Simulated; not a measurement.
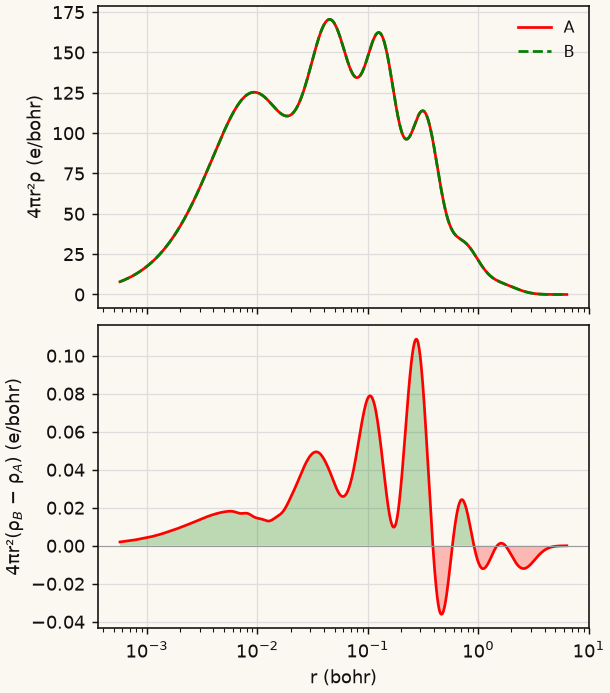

The radium ion Ra³⁺ in [Xe] 4f14 5d10 6s2 6p5 was computed by two methods: Slater X-alpha with alpha = 0.652; Slater X-alpha with alpha = 0.667. Both runs are scalar-relativistic and spherical. Computed with the in-house radial solver.

The plot shows both radial densities and the radial density of run B less that of run A; on the logarithmic r axis, areas aren't charges.

A is Slater X-alpha with alpha = 0.652 and B is Slater X-alpha with alpha = 0.667.

### How do the two densities differ?

B holds 0.026 electrons more than A where the difference is positive (most at r = 0.27 bohr) and as many fewer where it is negative (most at r = 0.47 bohr), out of 85 electrons.

Cost: of two timed runs behind this, the shorter needed 0.2 s of wall time and the longer 0.21 s, on one thread (processor not recorded).
